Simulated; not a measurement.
## Hf2COF MXene monolayer in a perpendicular field

What dipole does a perpendicular field induce in the Hf2COF MXene monolayer? A positive field points along +c.

Method: plane-wave DFT, PBE-D3(BJ), built-in PAW.

**1. The starting structure**

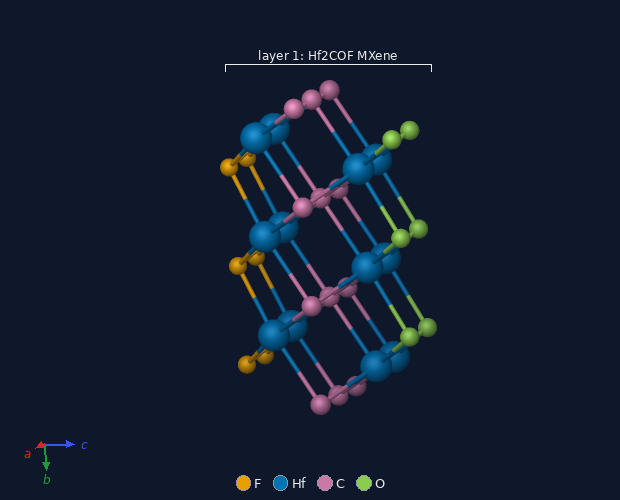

The starting structure, seen from the side, with the c axis across the page (fluorine orange, hafnium blue, carbon pink, oxygen green). 2×3×1 cells are drawn. Some periodic images of atoms are drawn too.

The cell holds 5 atoms: 1 F, 2 Hf, 1 C and 1 O. Cell: a = 3.289 Å, b = 3.289 Å, c = 40.572 Å, α = 90.0°, β = 90.0°, γ = 120.0°. Vacuum lies along c.

**2. Relaxing the slab**

The starting cell is a guess, so the in-plane lattice and the atoms are relaxed first, with the slab cut off from its images along the normal.

The input, input.yaml:

```yaml
crystal:
  lattice:
    - [3.289, 0.0, 0.0]
    - [-1.6445, 2.848357553, 0.0]
    - [0.0, 0.0, 40.5718145983]
  atoms:
    - { symbol: F, position: [0.3333333333, 0.6666666667, 0.4411929853] }
    - { symbol: Hf, position: [0.6666666667, 0.3333333333, 0.4657812231], spin: 1.0 }
    - { symbol: C, position: [0.0, 0.0, 0.4977677583] }
    - { symbol: Hf, position: [0.3333333333, 0.6666666667, 0.5297542934], spin: 1.0 }
    - { symbol: O, position: [0.6666666667, 0.3333333333, 0.5588070147] }
  periodic: [true, true, false]
magnetization:
  spin_polarized: true
kpoints:
  mp_grid: { grid: [12, 12, 1] }
hamiltonian:
  xc: pbe
  dispersion: d3bj
scf:
  occupations: { method: fermi_dirac, width: 0.05 }
  convergence: { dr2_threshold: 1.0e-09 }
relax:
  f_tol: 0.004
  max_steps: 90
  cell: {}
output:
  write_potential: true
  write_density: true
  volumetric_format: npy
```

Command:

```
dft run input.yaml --threads 2 --pin off --max-ram 3072MiB --backend cpu --events-out ev --progress --plain --runs-dir out
```

Numbers of over 12 decimals in the logs are rounded to 6 here.

Log:

```text
Warning: relax.cell: scf.convergence.dr2_threshold = 1e-9 eV is looser than the 2.29140738368e-10 eV advised for a relaxation that steers and ends on the stress (1e-10 eV for each atom of the cell: 5, times the square of relax.cell.stress_2d_tol = 0.05 N/m over 14.8 Å (the atoms' height at the walk's start and 5 Å past either face), 3.385e-2 GPa, over a crystal's default 0.05). What an SCF threshold leaves in a stress goes as its square root, and in the free energy as the threshold itself, and one threshold admits the most on a small cell: [figures from the program's tests cut] Set scf.convergence.dr2_threshold to 2.29140738368e-10 eV or tighter. [rest of the remark cut]
Engine: dft, x86_64-unknown-linux-gnu
Pseudopotentials: kind: paw
Pseudopotential: F, paw, valence charge 7, recommended cutoff 420 eV (normal), F.paw
Pseudopotential: Hf, paw, valence charge 26, recommended cutoff 420 eV (normal), Hf.paw
Pseudopotential: C, paw, valence charge 4, recommended cutoff 420 eV (normal), C.paw
Pseudopotential: O, paw, valence charge 6, recommended cutoff 420 eV (normal), O.paw
Functional definition: PBE
  parameter kappa = 0.804
  parameter beta = 0.066725
  exchange = pbe_x(kappa = kappa, mu = beta*pi^2/3)
  correlation = pbe_c(beta = beta)
Crystal: 5 atoms, lattice volume = 380.087 Å³
Basis set: ecut = 420 eV, 7587 PW (Γ), exchange–correlation on 48×48×576 points (8 copies of the dense FFT grid, shifted against one another)
Bands: 43, of which v1, the nominal top of the filled ones, is band 35 counted from 1 (34 counted from 0)
Symmetry: 6 space group operations
Space group: P3m1 (ITA 156), of the structure as read, at distance tolerance 7.2e-5 Å
Magnetic group: BNS 156.49 (UNI 1279), of the structure as read, at distance tolerance 7.2e-5 Å
k-points: 19 of 144 (time reversal used)
Non-local potential: F, projectors of the file, l = 0: 2, l = 1: 2, l = 2: 1
Non-local potential: Hf, projectors of the file, l = 0: 3, l = 1: 2, l = 2: 2, l = 3: 3
Non-local potential: C, projectors of the file, l = 0: 2, l = 1: 2, l = 2: 1
Non-local potential: O, projectors of the file, l = 0: 2, l = 1: 2, l = 2: 1
PAW form: soft (Blöchl's): semilocal exchange-correlation on the pseudo side does not see the compensation charge
PAW one-centre angular grid: F, 110 points (default); XC on 64 Gauss nodes
PAW one-centre angular grid: Hf, 590 points (default); XC on 64 Gauss nodes
PAW one-centre angular grid: C, 110 points (default); XC on 64 Gauss nodes
PAW one-centre angular grid: O, 110 points (default); XC on 64 Gauss nodes
Initial density: superposition of atomic densities (neutral atoms: chi_scale 0, normalization atom)
Starting moments: Σ|m| = 2 μB on 2 of 5 sites
Initial wavefunctions: pseudopotential atomic-orbital guess
Functional: x = pbe(κ = 0.804, μ = 0.219515), c = pbe(β = 0.066725)
SCF iter   1: F=—  HF=-33080.916072 eV  |F-HF|=—  |Δ(HF+E_count)|=         —  Δρ=3.17e-2 (↑3.17e-2 ↓3.08e-2)  dr2=2.97e1  dr2_m=1.56e-1  M=0.449 μB ∫|m|=0.590 μB  β_m=0.30  ethr=3.10e-3  ⟨swp⟩=14.8  Hψ=10488  notcnv=0
Mixer restart at iter 1: flushing history
preconditioner: auto → Resta (q_TF=auto, 2.053 Å⁻¹)  ε∞=1.7  [insulator: Δε(μ)=0.284 eV  Ē_g=17.810 eV  σ=0.050 eV  W_gap=0.89  n_scr=26 (ndim 8)  ℏωp=15.4 eV  f_vac=0.807  D(μ)=0.29/eV (n_scr^D=4)  ε∞_Penn≈1.7  vacuum switching on, ρ_ref=2.3e-2 e/Å³]
spin=Collinear: Resta preconditioning applied to the charge; magnetization (m = ρ↑ − ρ↓) channel mixes plain (no charge-response kernel on spin).
SCF iter   2: F=—  HF=-33075.831858 eV  |F-HF|=—  |Δ(HF+E_count)|=    5.08e0  Δρ=1.59e-2 (↑1.59e-2 ↓1.59e-2)  dr2=2.15e1  dr2_m=8.06e-2  M=0.557 μB ∫|m|=0.630 μB  β_m=0.26  ethr=3.10e-3  ⟨swp⟩=8.3  Hψ=5232  notcnv=0  defer=98
preconditioner: auto → LDOS  [metal: Δε(μ)=0.015 eV  Ē_g=17.783 eV  σ=0.050 eV  W_gap=0.07  n_scr=26 (ndim 8)  ℏωp=15.4 eV  f_vac=0.811  D(μ)=2.83/eV (n_scr^D=14)]
spin=Collinear: LDOS preconditioning applied to the charge; magnetization (m = ρ↑ − ρ↓) channel mixes plain (no charge-response kernel on spin).
SCF iter   3: F=—  HF=-33075.412125 eV  |F-HF|=—  |Δ(HF+E_count)|=   4.20e-1  Δρ=1.14e-2 (↑1.14e-2 ↓1.03e-2)  dr2=2.53e0  dr2_m=6.10e-2  M=0.396 μB ∫|m|=0.504 μB  β_m=0.53  ethr=3.10e-3  ⟨swp⟩=5.4  Hψ=3341  notcnv=0  defer=71
SCF iter   4: F=—  HF=-33075.259778 eV  |F-HF|=—  |Δ(HF+E_count)|=   1.52e-1  Δρ=5.72e-3 (↑5.72e-3 ↓5.48e-3)  dr2=6.66e0  dr2_m=1.18e-2  M=0.231 μB ∫|m|=0.326 μB  β_m=0.46  ethr=3.10e-3  ⟨swp⟩=8.1  Hψ=4098  notcnv=0  defer=143  recentre
SCF iter   5: F=—  HF=-33075.011400 eV  |F-HF|=—  |Δ(HF+E_count)|=   2.48e-1  Δρ=3.14e-3 (↑2.78e-3 ↓3.14e-3)  dr2=8.83e-1  dr2_m=4.81e-3  M=0.204 μB ∫|m|=0.278 μB  β_m=0.61  ethr=3.10e-3  ⟨swp⟩=5.5  Hψ=2979  notcnv=0  defer=125
SCF iter   6: F=—  HF=-33074.988233 eV  |F-HF|=—  |Δ(HF+E_count)|=   2.32e-2  Δρ=1.07e-3 (↑9.45e-4 ↓1.07e-3)  dr2=2.38e-2  dr2_m=1.19e-3  M=0.125 μB ∫|m|=0.165 μB  β_m=0.67  ethr=1.28e-3  ⟨swp⟩=5.6  Hψ=3051  notcnv=0  defer=105
SCF iter   7: F=—  HF=-33074.999299 eV  |F-HF|=—  |Δ(HF+E_count)|=         —  Δρ=6.49e-4 (↑6.49e-4 ↓6.24e-4)  dr2=1.00e-2  dr2_m=7.91e-4  M=0.059 μB ∫|m|=0.080 μB  β_m=0.67  ethr=3.45e-5  ⟨swp⟩=5.5  Hψ=4330  notcnv=0  defer=96
SCF iter   8: F=—  HF=-33075.000066 eV  |F-HF|=—  |Δ(HF+E_count)|=   7.67e-4  Δρ=3.14e-4 (↑3.02e-4 ↓3.14e-4)  dr2=3.60e-3  dr2_m=2.31e-4  M=0.037 μB ∫|m|=0.049 μB  β_m=0.83  ethr=1.45e-5  ⟨swp⟩=4.5  Hψ=3111  notcnv=0  defer=91
SCF iter   9: F=—  HF=-33075.000392 eV  |F-HF|=—  |Δ(HF+E_count)|=   3.26e-4  Δρ=1.19e-4 (↑9.67e-5 ↓1.19e-4)  dr2=1.78e-4  dr2_m=3.08e-5  M=0.016 μB ∫|m|=0.021 μB  β_m=0.87  ethr=5.21e-6  ⟨swp⟩=3.5  Hψ=3247  notcnv=0  defer=90
SCF iter  10: F=—  HF=-33075.000499 eV  |F-HF|=—  |Δ(HF+E_count)|=   1.07e-4  Δρ=5.93e-5 (↑5.93e-5 ↓5.86e-5)  dr2=5.63e-5  dr2_m=6.87e-6  M=0.008 μB ∫|m|=0.010 μB  β_m=0.75  ethr=2.57e-7  ⟨swp⟩=3.6  Hψ=4023  notcnv=0  defer=84
SCF iter  11: F=—  HF=-33075.000496 eV  |F-HF|=—  |Δ(HF+E_count)|=   2.16e-6  Δρ=2.95e-5 (↑2.95e-5 ↓2.44e-5)  dr2=5.29e-6  dr2_m=1.63e-6  M=0.004 μB ∫|m|=0.005 μB  β_m=0.69  ethr=8.16e-8  ⟨swp⟩=3.0  Hψ=3600  notcnv=0  defer=83
SCF iter  12: F=—  HF=-33075.000499 eV  |F-HF|=—  |Δ(HF+E_count)|=   2.75e-6  Δρ=1.43e-5 (↑1.43e-5 ↓1.34e-5)  dr2=2.80e-6  dr2_m=4.69e-7  M=0.002 μB ∫|m|=0.002 μB  β_m=0.69  ethr=7.67e-9  ⟨swp⟩=3.5  Hψ=4055  notcnv=0  defer=82
SCF iter  13: F=—  HF=-33075.000501 eV  |F-HF|=—  |Δ(HF+E_count)|=   1.78e-6  Δρ=5.79e-6 (↑5.79e-6 ↓5.21e-6)  dr2=1.26e-7  dr2_m=6.51e-8  M=0.001 μB ∫|m|=0.001 μB  β_m=0.66  ethr=4.06e-9  ⟨swp⟩=2.9  Hψ=3497  notcnv=0  defer=82
[...]
relax step   7: F+E_penalty+E_count = -33075.96534054 eV  Δ(F+E_penalty+E_count) = +1.290e-6 eV  max|allowed force component| = 2.239e-4 eV/Å  Δτ_max = 0.0002 Å  P = +0.001 N/m  Ω = 369.988 Å³  energy of the carried Pulay correction = +5.556e-3 eV  fix = [c, alpha, beta]  reactions: c +0.000 N/m  (5 SCF iters, accepted)
[...]
relax step   8: F+E_penalty+E_count = -33075.96053146 eV  Δ(F+E_penalty+E_count) = +4.809e-3 eV  max|allowed force component| = 7.073e-4 eV/Å  Δτ_max = 0.0000 Å  P = -0.103 N/m  Ω = 369.988 Å³  fix = [c, alpha, beta]  reactions: c -0.000 N/m  stress off target by 1.03e-1 N/m on what of the cell is left free  SCF on the basis re-selected at this cell (its energy is not comparable with the rows above)  (7 SCF iters)
[...]
relax step   9: F+E_penalty+E_count = -33075.96066612 eV  Δ(F+E_penalty+E_count) = -1.347e-4 eV  max|allowed force component| = 1.339e-3 eV/Å  Δτ_max = 0.0008 Å  P = -0.026 N/m  Ω = 369.786 Å³  energy of the carried Pulay correction = +1.151e-4 eV  fix = [c, alpha, beta]  reactions: c -0.000 N/m  (6 SCF iters, accepted)
iter 1 solved again at ethr=4.28e-7 eV; its pass at ethr=3.10e-3 eV (dr2=2.96e-4 eV) is discarded
SCF iter   1: F=—  HF=-33075.960576 eV  |F-HF|=—  |Δ(HF+E_count)|=         —  Δρ=1.69e-6 (↑1.69e-6 ↓1.68e-6)  dr2=1.47e-8  dr2_m=2.10e-11  M=0.000 μB ∫|m|=0.000 μB  β_m=0.65  ethr=4.28e-7  ⟨swp⟩=6.1  Hψ=17652  notcnv=0
eigensolver tolerance schedule: the retry pair's looser diagonalisation over-reported the residual by 20053.41 of it (diagonalisation noise at an unbounded share of the residual, at the tolerance the schedule requests for it); recorded, not acted on — ethr = c·dr2/N_el stays at c = 1.0e-1
preconditioner: auto → LDOS  [metal: Δε(μ)=0.117 eV  Ē_g=18.047 eV  σ=0.050 eV  W_gap=0.48  n_scr=26 (ndim 8)  ℏωp=15.6 eV  f_vac=0.816  D(μ)=1.80/eV (n_scr^D=12)]
spin=Collinear: LDOS preconditioning applied to the charge; magnetization (m = ρ↑ − ρ↓) channel mixes plain (no charge-response kernel on spin).
SCF iter   2: F=—  HF=-33075.960570 eV  |F-HF|=—  |Δ(HF+E_count)|=   5.97e-6  Δρ=1.19e-6 (↑1.18e-6 ↓1.19e-6)  dr2=1.09e-8  dr2_m=7.50e-12  M=0.000 μB ∫|m|=0.000 μB  β_m=0.34  ethr=2.14e-11  ⟨swp⟩=7.4  Hψ=8472  notcnv=0
SCF iter   3: F=—  HF=-33075.960570 eV  |F-HF|=—  |Δ(HF+E_count)|=   1.60e-9  Δρ=5.59e-7 (↑5.48e-7 ↓5.59e-7)  dr2=2.28e-9  dr2_m=7.47e-12  M=0.000 μB ∫|m|=0.000 μB  β_m=0.67  ethr=1.59e-11  ⟨swp⟩=2.4  Hψ=2543  notcnv=0
SCF iter   4: F=-33075.960570 eV  HF=-33075.960570 eV  |F-HF|=1.32e-9  |Δ(HF+E_count)|=  5.02e-10  Δρ=1.39e-7 (↑1.33e-7 ↓1.39e-7)  dr2=1.00e-10  dr2_m=2.32e-12  M=0.000 μB ∫|m|=0.000 μB  ethr=1.45e-12  ⟨swp⟩=16.9  Hψ=17735  notcnv=0
the starting moments were not kept: the SCF closed with an absolute magnetisation of 4.7e-6 μB, where they sum to 2 μB in size (2 sites). That is at most 0.1 of that sum. Measured as dr2_m measures the in/out step, that magnetisation stands 1.8e-12 eV from none, at or under the dr2_threshold of 1.0e-9 eV: it is no larger than a step whose dr2_m would equal this threshold.
SCF 10 converged in 4 iterations: F = -33075.960570 eV  dr2 = 1.00e-10
relax step  10: F+E_penalty+E_count = -33075.96056993 eV  Δ(F+E_penalty+E_count) = +9.619e-5 eV  max|allowed force component| = 1.323e-3 eV/Å  Δτ_max = 0.0000 Å  P = -0.027 N/m  Ω = 369.786 Å³  fix = [c, alpha, beta]  reactions: c -0.000 N/m  stress off target by 2.70e-2 N/m on what of the cell is left free  SCF on the basis re-selected at this cell (its energy is not comparable with the rows above)  (4 SCF iters)
basis re-selected at this cell: Δ(F+E_penalty+E_count) = +9.619e-5 eV, ΔP = -0.001 N/m vs the last step (what re-selecting the basis moved, of the pressure what is left beyond the Pulay correction that the steps carried, after the strain that the cell walked since its last selection, with what the two solves' SCF thresholds leave and, on support functions, any second-order correction that the steps lacked; it is no m [...]
WARN: The output density's exchange-correlation potential varies sharply where the density is thin. Do not read a vacuum level from v_tot or v_xc, or from such a field of the output density. On a cell that repeats whose density bears no net charge and no dipole along the vacuum's axis use v_es (v_loc + v_h of the components); under efield.dipole_correction with no amplitude use v_es + v_field, which holds any externa [...]
SCF converged after 4 iterations
Magnetization: 0.0000 μB (34.5000 up, 34.5000 down)
Absolute magnetization: 0.0000 μB (∫|ρ↑−ρ↓|, with the PAW one-centre terms)
Spin contamination: 0.0000 ħ² per cell (⟨S²⟩ above its minimum at these occupations)
Per-site moments (μB) at R_I (Å): [(7.187801894115203e-8, 0.949662), (9.725717980027537e-7, 0.918382), (-5.871668737908167e-7, 0.918382), (2.1935921314966223e-7, 0.871727), (1.2785080559299546e-7, 0.871727)]
Free energy (F): -33075.960570 eV
Harris-Foulkes:  -33075.960570 eV  (|F-HF|=1.32e-9)
Internal energy: -33075.945977 eV  (E = F + TS)
E sigma→0 (E₀):  -33075.953274 eV
Entropy (-TS):   -0.014593 eV (-2.919 meV/atom)
Fermi energy:    -4.219197 eV
--- Per-component energies (eV) ---
  E_band       = -1483.360442
  E_kinetic    = 1317.253524
  E_local      = -402359.049353  (includes V_loc(G=0)·N_el)
  E_nonlocal   = -2339.290481
  E_hartree    = 199973.959070
  E_xc         = -802.770100
  E_vxc        = -789.924829  (∫ρ·V_xc dr)
  E_paw        = -14312.107086  (= ΣΔE_a)
  E_vpaw       = 2739.729603  (= ΣTr[D̂ρ^β])
  E_aug_tail   = 0.004509  (compensation charges beyond the density's cutoff)
  E_ewald      = 185446.960529
  E_disp       = -0.906591  (pairwise vdW)
  E_smearing   = -0.014593  (= −TS)
  E_closure    = -0.000000  (closes the sum)
  Σ components = -33075.960570   (vs F -33075.960570, Δ=0.00e0)
--- Forces (eV/Å), atoms counted from 1 ---
  atom   1  F      0.00000000     0.00000000     0.00132282
  atom   2  Hf    -0.00000000    -0.00000000    -0.00018566
  atom   3  C      0.00000000     0.00000000     0.00009126
  atom   4  Hf     0.00000000    -0.00000000    -0.00121843
  atom   5  O      0.00000000    -0.00000000    -0.00001018
  max |Σ_I F_I| component: 1.87e-7 eV/Å
--- 2D stress c σ (N/m, compression-positive) ---
       -0.026985       0.000000       0.000000
        0.000000      -0.026985      -0.000000
        0.000000      -0.000000      -0.000000
  P = ½ c Tr σ = -0.0270 N/m
--- Band table (eV; the first three rows and the last of 38) ---
  k-point 0 ↑: bands = [... 31 lower, -7.6971, -6.5769, -6.5769, -3.2905, -3.2905, -3.2461, -2.5614, -1.1310, ... 4 higher]
  k-point 1 ↑: bands = [... 31 lower, -7.5993, -6.8886, -6.6444, -3.6605, -3.1771, -2.9629, -2.5644, -1.1308, ... 4 higher]
  k-point 2 ↑: bands = [... 31 lower, -7.7575, -7.2572, -6.7977, -4.1162, -2.9889, -2.8115, -2.2083, -1.1262, ... 4 higher]
  k-point 18 ↓: bands = [... 31 lower, -8.2152, -7.9229, -7.7080, -3.2729, -2.4797, -2.0876, -0.8162, -0.7391, ... 4 higher]
  the weakly bound empty levels are not read free of the cell's end (no_gap_told)
--- Relaxed structure (8 steps of the walk, 7 accepted, 2 SCFs on fresh bases) ---
  F+E_penalty+E_count = -33075.96056993 eV   max|allowed force component| = 1.323e-3 eV/Å   (the final SCF, on the basis selected at the relaxed cell)
  cell:  # Å, volume = 369.7863 Å³
    - [3.244127, 0, 0]
    - [-1.622064, 2.809497, 0]
    - [0, 0, 40.5718145983]
  atoms:
    - { symbol: F, position: [0.333333, 0.666667, 0.435758] }
    - { symbol: Hf, position: [0.666667, 0.333333, 0.468754] }
    - { symbol: C, position: [2.974942998867953e-19, 0, 0.498419] }
    - { symbol: Hf, position: [0.333333, 0.666667, 0.533125] }
    - { symbol: O, position: [0.666667, 0.333333, 0.557247] }
```

Run time: 1.7 min. Hardware: 2 threads of AMD EPYC 9R45, shared host; peak memory 0.99 GiB; 3.4 min of CPU time.

The steps of the relaxation:

```csv
step,energy less that of the first step (eV),largest force component (eV/Å),volume (Å³)
1,0.0000,4.0197,380.09
2,-0.8554,1.9565,371.47
3,-0.9613,0.2206,369.01
4,-0.9539,0.5157,371.70
5,-0.9649,0.0095,369.90
6,-0.9648,0.0043,369.98
7,-0.9648,0.0002,369.99
8*,-0.9600,0.0007,369.99
9,-0.9602,0.0013,369.79
10*,-0.9601,0.0013,369.79
```

Relaxation steps marked * repeat the geometry before them on a plane-wave basis chosen anew for their cell, so energy and pressure can jump there. Relaxation step 4 was tried and not accepted.

The run keeps the 6 symmetry operations that it works with, so distortions that break them were not tested.

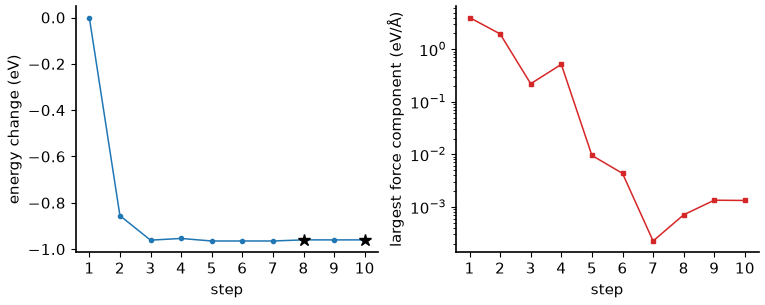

Energy and largest force along the relaxation. Stars mark steps on a basis chosen anew.

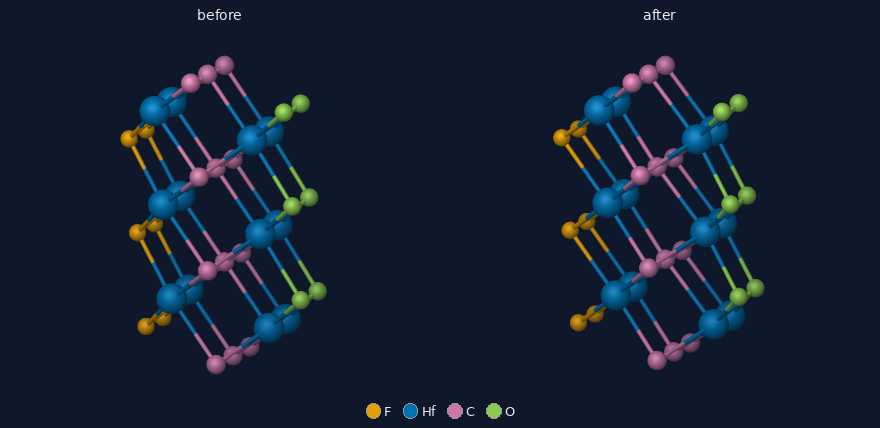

Before and after, at one scale.

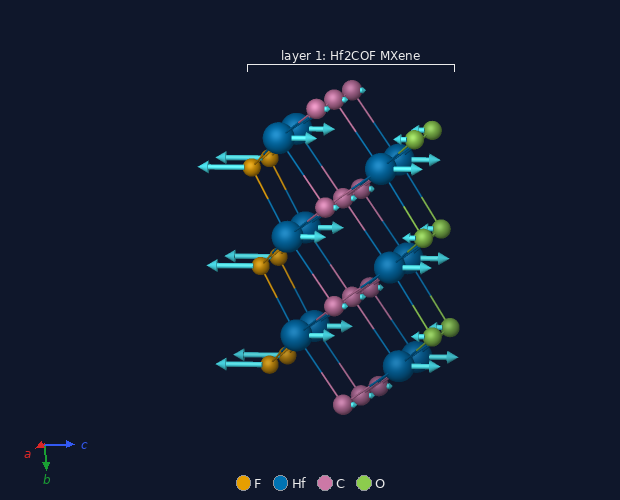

Displacements in the relaxation, exaggerated, measured against the changing cell; the longest in the cell stands for 0.22 Å. 2×3×1 cells are drawn. Some periodic images of atoms are drawn too.

```csv
cell as run,before,after,change
a (Å),3.289,3.244,-1.4 %
b (Å),3.289,3.244,-1.4 %
```

The atoms that moved most (Å, along periodic axes as changes of fractional coordinates times the final cell, across vacuum about the mean position):

```csv
atom,dx,dy,dz,length
F1,0.000,0.000,-0.220,0.220
Hf4,0.000,0.000,0.137,0.137
Hf2,0.000,0.000,0.121,0.121
O5,0.000,0.000,-0.063,0.063
C3,0.000,0.000,0.026,0.026
```

The relaxed structure:

```xyz
5
Lattice="3.2441 0.0000 0.0000 -1.6221 2.8095 0.0000 0.0000 0.0000 40.5718" Properties=species:S:1:pos:R:3
F     0.0000    1.8730   17.6795
Hf    1.6221    0.9365   19.0182
C     0.0000    0.0000   20.2218
Hf    0.0000    1.8730   21.6298
O     1.6221    0.9365   22.6085
```

This step gave:

- energy at zero smearing: -33075.9533 eV

The lattice constant a goes from 3.289 to 3.244 Å.

(Part 1 of 2 ends here.)

[Logs are printed without paths, hosts, clocks, repeated set-up lines and the standing remarks that a program may print on its own settings, such as how far it seeks lower states.]

[Hosts, paths, dates, database ids (printed as entryN), source tags and the programs' standing remarks are cut or masked in the printed files.]

[Maps of the electrostatic potential energy from the program leave out the sawtooth potential of an applied field or a dipole correction, so their vacuum need not be flat; planar profiles and work functions include it.]
